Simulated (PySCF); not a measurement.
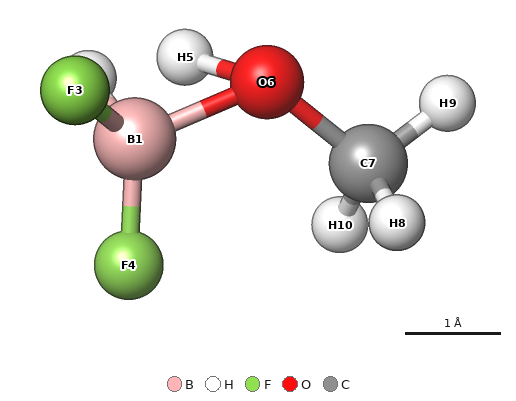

The structure as given in the input (ball-and-stick view, seen at a tilt; atoms are numbered from 1 in the order of the input).

# What a change does: single-point calculation on CH5BF2O

System: CH5BF2O.
Method of the first run: RHF-CCSD(T), frozen core/def2-SVP, density fitting (PySCF 2.14.0).

The geometry comes from this level: PBE0-D4/def2-TZVP. Text and figures count atoms from 1; the logs count them from 0 in places.

### The input, the first run
```python
import json, numpy as np
from pyscf import gto, scf, dft, mp, cc
EV, BOHR = 27.211386245988, 0.529177210903
mol = gto.M(atom="""
B -0.710758 0.051551 -0.988245
H 0.356750 -0.164306 -1.864929
F -1.539579 0.938004 -1.548350
F -1.212177 -1.141761 -0.625986
H 0.726594 0.263548 -0.986011
O 0.208481 0.687145 0.055332
C 0.489155 -0.029243 1.256646
H -0.389354 -0.006714 1.900900
H 1.319695 0.471271 1.751909
H 0.751194 -1.069494 1.048834
""", basis="def2-svp", charge=0, spin=0, max_memory=8670, verbose=0)
def mean_field(mol, dm=None):
    mf = scf.RHF(mol).density_fit()
    mf.conv_tol = 1e-9
    mf.kernel(dm0=dm)
    if not mf.converged: mf = mf.newton().run(mf.mo_coeff, mf.mo_occ)
    assert mf.converged
    return mf
def d4(mol):
    return 0.0, np.zeros((10, 3))
def energy_and_gradient(mol, dm=None):
    mf = mean_field(mol, dm); e, g = d4(mol)
    return mf, (mf.e_tot + e) * EV, (mf.nuc_grad_method().kernel()[:10] + g) * EV / BOHR
out = {}
mf = mean_field(mol); frozen = 5
print(f"Hartree-Fock energy {mf.e_tot * EV:.6f} eV")
m2 = mp.MP2(mf, frozen=frozen or None).run()
out.update(reference=mf.e_tot * EV, same_spin=m2.e_corr_ss * EV, opposite_spin=m2.e_corr_os * EV, energy=m2.e_tot * EV, converged=True, frozen=frozen)
print(f"MP2 correlation {m2.e_corr * EV:.6f} eV")
c = cc.CCSD(mf, frozen=frozen or None); c.conv_tol = 1e-7; c.max_cycle = 80; eris = c.ao2mo(); c.kernel(eris=eris); t = c.ccsd_t(eris=eris)
t1 = c.t1 if isinstance(c.t1, tuple) else (c.t1, c.t1); t2 = c.t2 if isinstance(c.t2, tuple) else (c.t2,)
T1 = np.sqrt(sum((a**2).sum() for a in t1) / 2 / (mol.nelectron - 2 * frozen))
print(f"CCSD correlation {c.e_corr * EV:.6f} eV, (T) {t * EV:.6f} eV, T1 diagnostic {T1:.4f}")
out.update(ccsd=c.e_corr * EV, triples=t * EV, t1=T1, largest_double=max(abs(a).max() for a in t2 if a.size), energy=(c.e_tot + t) * EV, converged=bool(c.converged))
out['triplet_stable'] = bool(mf.stability(internal=False, external=True, return_status=True)[3])
out['s2'] = mf.spin_square()[0]; out['nelec'] = mol.nelec
print(f"Total energy {out['energy']:.6f} eV, <S^2> {out['s2']:.4f}")
json.dump(out, open("out.json", "w"), default=float)
```

Command:
```bash
OMP_NUM_THREADS=4 python run.py
```

Hardware: 4 threads of AMD EPYC, 180 GiB of memory available, shared host.

### Output (the first run)
```
Hartree-Fock energy -9224.273539 eV
MP2 correlation -22.235926 eV
CCSD correlation -23.078232 eV, (T) -0.503953 eV, T1 diagnostic 0.0121
Total energy -9247.855724 eV, <S^2> 0.0000
```

The input of the second run differs as follows (lines with − go, lines with + come):
```diff
-B -0.710758 0.051551 -0.988245
-H 0.356750 -0.164306 -1.864929
-F -1.539579 0.938004 -1.548350
-F -1.212177 -1.141761 -0.625986
-H 0.726594 0.263548 -0.986011
-O 0.208481 0.687145 0.055332
-C 0.489155 -0.029243 1.256646
-H -0.389354 -0.006714 1.900900
-H 1.319695 0.471271 1.751909
-H 0.751194 -1.069494 1.048834
+B -1.028717 0.253284 -0.574665
+H 1.188493 -0.578307 -2.404443
+F -1.503668 1.035953 -1.525659
+F -1.347621 -1.035599 -0.611092
+H 1.563435 -0.169894 -1.904137
+O -0.258289 0.779470 0.386122
+C 0.262280 -0.019314 1.436034
+H -0.485869 -0.143457 2.222132
+H 1.125981 0.502336 1.846415
+H 0.569463 -1.003356 1.076514
```

What does this change do to the results?

With the same method and basis, the second run lies 47.1 kcal/mol lower.

### Output (the second run)
```
Hartree-Fock energy -9226.867784 eV
MP2 correlation -21.646827 eV
CCSD correlation -22.589594 eV, (T) -0.441205 eV, T1 diagnostic 0.0117
Total energy -9249.898583 eV, <S^2> 0.0000
```

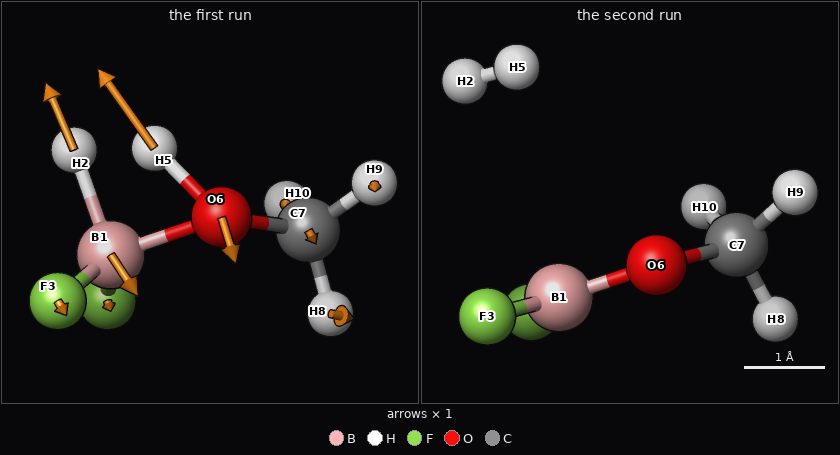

The two input geometries at one scale (ball-and-stick view, seen at a tilt). The orange arrows on the first give the shifts of the atoms after the best rigid fit, at true length. The largest move after the best rigid fit is that of an H atom, 1.26 Å. Largest moves by element: H 1.26 Å, B 0.66 Å, O 0.64 Å, F 0.23 Å, C 0.21 Å. Among the contacts that change: H–O 1.238 → 3.077 Å, B–H 1.398 → 2.993 Å, H–H 1.045 → 0.747 Å, B–O 1.529 → 1.339 Å.

### The two runs side by side

| quantity | the first run | the second run |
| --- | --- | --- |
| outcome | converged | converged |
| total energy (hartree) | −339.852429 | −339.927503 |
| wall time (shared host) | 1.7 min | 1.8 min |
